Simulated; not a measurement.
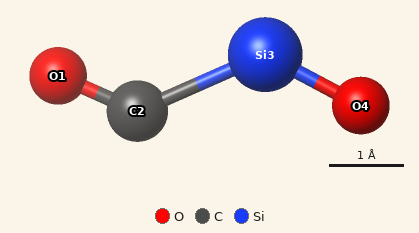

Figure 1. The input geometry of the first run (ball-and-stick view, seen on its broad side; atoms are numbered from 1 in the order of the input).

# What a change does: single-point calculation on CO2Si

System: CO2Si, SMILES O=C=[Si]=O.
Method of the first run: RHF-CCSD(T), frozen core/def2-TZVPP.

The geometry: displaced from a GFN2-xTB structure. Text and figures count atoms from 1; the logs count them from 0 in places.

Input, the first run:
```yaml
crystal:
  periodic: [false, false, false]
  atoms:
    - {symbol: O, position_ang: [1.118200, -0.509700, 1.599500]}
    - {symbol: C, position_ang: [0.285700, -0.572500, 0.765700]}
    - {symbol: Si, position_ang: [-0.190900, 0.621200, -0.674500]}
    - {symbol: O, position_ang: [-1.219500, 0.431600, -1.716400]}
basis:
  gaussian: {orbitals: def2-TZVPP}
correlation: {method: ccsd_t}
output: {forces: true}
```

Hardware: 4 CPU threads, shared host.

Output (the first run):
```
Functional definition: HF
  exchange = exact_x
  correlation = 0
859 factors; integrals over basis functions are off by at most 7.3e-4 eV
mean field evaluation 1: about -12960.8792 eV, gradient 5.6e1 eV
mean field evaluation 2: about -12961.0992 eV, gradient 5.7e1 eV
mean field evaluation 4: about -12967.3445 eV, gradient 4.0e0 eV
mean field evaluation 8: about -12967.4486 eV, gradient 9.1e-1 eV
mean field evaluation 16: about -12967.4519 eV, gradient 5.0e-6 eV
mean field -12967.45192364 eV, -476.5450685391 hartree, gradient 5.0e-6 eV, S^2 0.000000; 0 other end points of the search recorded, 0 dependent functions left out; unrestricted orbitals would lower it
8 core orbitals not correlated: weight in the atoms' cores, before any rotation towards them, 1.000 or more for the frozen orbitals, at most 0.000 for the correlated occupied ones
reference -12967.45192364 eV, -476.5450685391 hartree; 10, 10 occupied and 117, 117 virtual orbitals, 859 factors
second order -19.50532883 eV of doubles, -0.00000000 eV of singles
cycle   1  -18.53673780 eV  change    9.7e-1 eV  update   1.7e-1
cycle   2  -19.26771000 eV  change   -7.3e-1 eV  update   7.2e-2
cycle   3  -19.48341270 eV  change   -2.2e-1 eV  update   3.3e-2
cycle   4  -19.47526405 eV  change    8.1e-3 eV  update   1.1e-2
cycle   5  -19.46217203 eV  change    1.3e-2 eV  update   5.8e-3
cycle   6  -19.46588636 eV  change   -3.7e-3 eV  update   2.5e-3
cycle   7  -19.46595143 eV  change   -6.5e-5 eV  update   1.2e-3
cycle   8  -19.46498632 eV  change    9.7e-4 eV  update   5.1e-4
cycle   9  -19.46498362 eV  change    2.7e-6 eV  update   2.1e-4
cycle  10  -19.46523271 eV  change   -2.5e-4 eV  update   1.0e-4
cycle  11  -19.46507155 eV  change    1.6e-4 eV  update   5.0e-5
cycle  12  -19.46507142 eV  change    1.3e-7 eV  update   2.8e-5
cycle  13  -19.46508616 eV  change   -1.5e-5 eV  update   1.4e-5
cycle  14  -19.46508238 eV  change    3.8e-6 eV  update   8.3e-6
cycle  15  -19.46509354 eV  change   -1.1e-5 eV  update   4.6e-6
cycle  16  -19.46509376 eV  change   -2.2e-7 eV  update   2.8e-6
perturbative correction -1.09050654 eV, -0.0400753762 hartree
the calculation of the forces begins
mean field evaluation 32: about -12967.4519 eV, gradient 5.0e-6 eV
Total energy: -12988.00752393 eV, -477.3004729169 hartree
Atom 0 at     1.118200    -0.509700     1.599500 Å, force    -1.898308    -0.220203    -1.823811 eV/Å
Atom 1 at     0.285700    -0.572500     0.765700 Å, force     2.322408    -1.660625     3.710896 eV/Å
Atom 2 at    -0.190900     0.621200    -0.674500 Å, force     1.999568     2.769215     0.224658 eV/Å
Atom 3 at    -1.219500     0.431600    -1.716400 Å, force    -2.423668    -0.888386    -2.111743 eV/Å
Dipole moment:     0.387257    -0.068733     0.504657 e Å
```

The input of the second run differs as follows (lines with − go, lines with + come):
```diff
-correlation: {method: ccsd_t}
+hamiltonian: {xc: lda}
```

What does this change do to the results?

The total energies belong to different methods, so their difference says nothing on which is more stable or more accurate. The largest force goes from 4.682 to 4.047 eV/Å. The dipole moment goes from 3.07 to 2.70 D.

Output (the second run):
```
Functional definition: SPW92
  exchange = slater_x
  correlation = pw_c
770 factors; their error is unknown
mean field evaluation 1: about -12927.7535 eV, gradient 8.2e1 eV
mean field evaluation 2: about -12764.7634 eV, gradient 2.1e2 eV
mean field evaluation 4: about -12933.6089 eV, gradient 4.9e1 eV
mean field evaluation 8: about -12939.7747 eV, gradient 8.7e-1 eV
mean field evaluation 16: about -12939.7618 eV, gradient 1.2e-3 eV
mean field -12939.76175738 eV, -475.5274736982 hartree, gradient 2.1e-5 eV, S^2 0.000000; 0 other end points of the search recorded, 0 dependent functions left out
the calculation of the forces begins
reference -12939.76178602 eV, -475.5274747506 hartree; 18, 18 occupied and 117, 117 virtual orbitals, 770 factors
Total energy: -12939.76178602 eV, -475.5274747506 hartree
Atom 0 at     1.118200    -0.509700     1.599500 Å, force    -1.999643    -0.177820    -1.968224 eV/Å
Atom 1 at     0.285700    -0.572500     0.765700 Å, force     2.195762    -1.164554     3.194122 eV/Å
Atom 2 at    -0.190900     0.621200    -0.674500 Å, force     2.054034     2.173362     0.731974 eV/Å
Atom 3 at    -1.219500     0.431600    -1.716400 Å, force    -2.250153    -0.830988    -1.957872 eV/Å
Dipole moment:     0.357968    -0.019072     0.433271 e Å
```

The two runs side by side:

```csv
quantity,the first run,the second run
outcome,converged,converged
total energy (hartree),−477.300473,−475.527475
dipole moment (D),3.07,2.70
largest force (eV/Å),4.682,4.047
basis functions,135,135
wall time (shared host),31 s,0.6 s
```
